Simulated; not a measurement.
```xyz
9
charge 0, multiplicity 1
B     0.5404    0.7870   -1.1591
B     0.9773   -0.6651   -0.6008
Al   -0.3811    0.2801    0.5854
S    -2.2207    0.2875    1.7479
H    -0.6759    1.1518   -0.9769
H     1.1388    1.6491   -1.7166
H     2.0212   -1.2330   -0.5907
H     0.0697   -1.3764   -0.0553
H    -1.6595   -0.4666    2.7116
```

What structure does this define?

Formula AlB₂H₅S. The point group is C1. Coordination, clear cases only: 1 S bent.

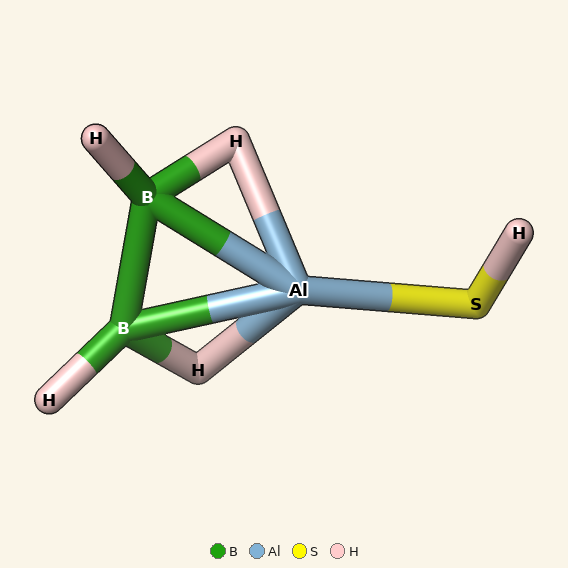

The picture comes from a calculation with the program.

The PBE0-D4/def2-TZVPP run behind this (9 atoms in its input) took 6.5 s on 2 threads of Arm Neoverse V1. The host was shared, so the time is rough. The program was a development build.
